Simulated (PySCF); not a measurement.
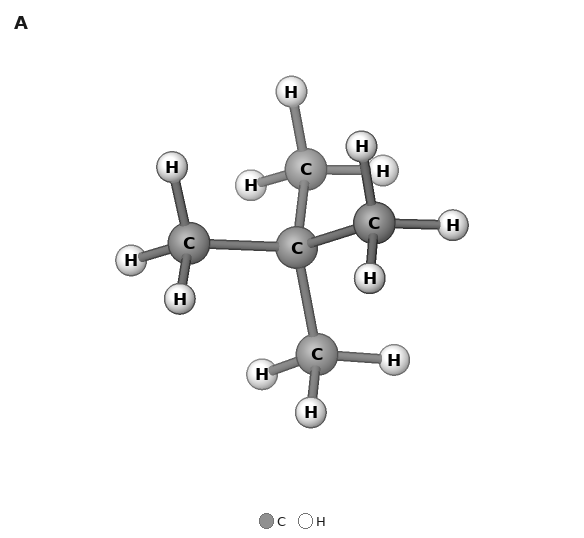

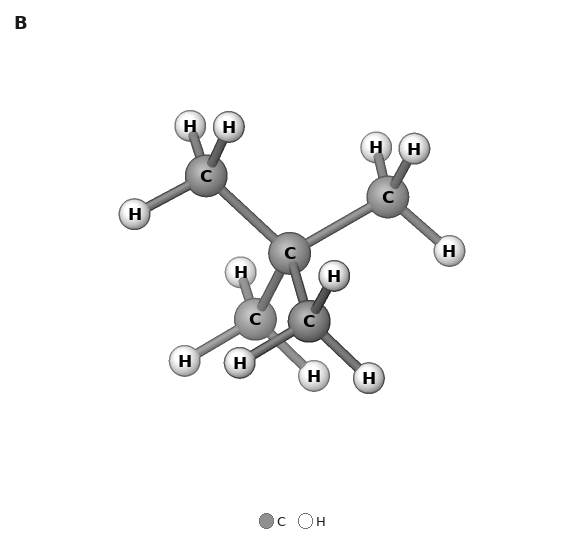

Distant atoms are faded towards the background colour. The computed structure is the end point of a PBE0-D3(BJ)/def2-SVP optimisation. No frequency run is at hand to confirm it as a minimum.

**Can A be turned into B by a rotation alone?**

Yes. They are the same structure, C5H12 (CC(C)(C)C), seen from two directions. With point group Td it is achiral, so its mirror image would be the same too.

The PBE0-D3(BJ)/def2-SVP geometry optimisation behind this (17 atoms in its input) took 20 s (wall time) on one thread (processor not recorded).
